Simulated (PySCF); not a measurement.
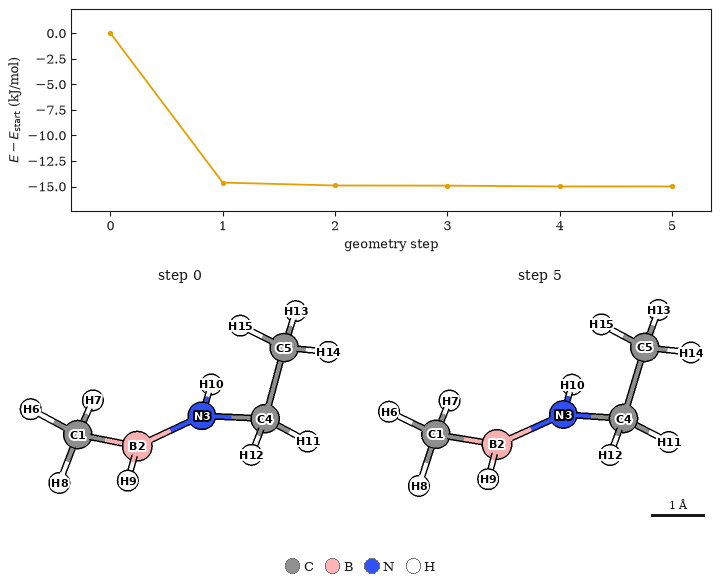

First and last geometry of a relaxation of C3H10BN, with the history of the run. A ball-and-stick model, seen at a tilt.

The start comes from GFN2-xTB. Its atoms were then displaced at random by about 0.01 Å.

Method: PBE0-D3(BJ)/def2-SVP geometry optimisation, gas phase in PySCF 2.14.0, density-fitted response routines. 

### What do the curves and the structures tell?

It converged. The energy falls by 15.0 kJ/mol in 5 geometry steps. H13 moves most after the best rigid fit: 0.076 Å. By element the largest moves are H 0.076 Å, C 0.048 Å, B 0.042 Å, N 0.037 Å. Among the contacts that change: N3–C4 1.493 → 1.445 Å, B2–H9 1.183 → 1.217 Å, C4–H11 1.077 → 1.106 Å, C1–H8 1.075 → 1.104 Å. Bond angles that change, for instance: C4–N3–H10 110.1° → 113.5°, H13–C5–H14 110.7° → 107.5°, H6–C1–H7 105.1° → 108.1°.

Timing: the PBE0-D3(BJ)/def2-SVP geometry optimisation behind this (15 atoms in its input) took 26 s of wall time on one thread of Arm Neoverse V2, with a peak memory of 0.49 GiB. The host was shared with other jobs.
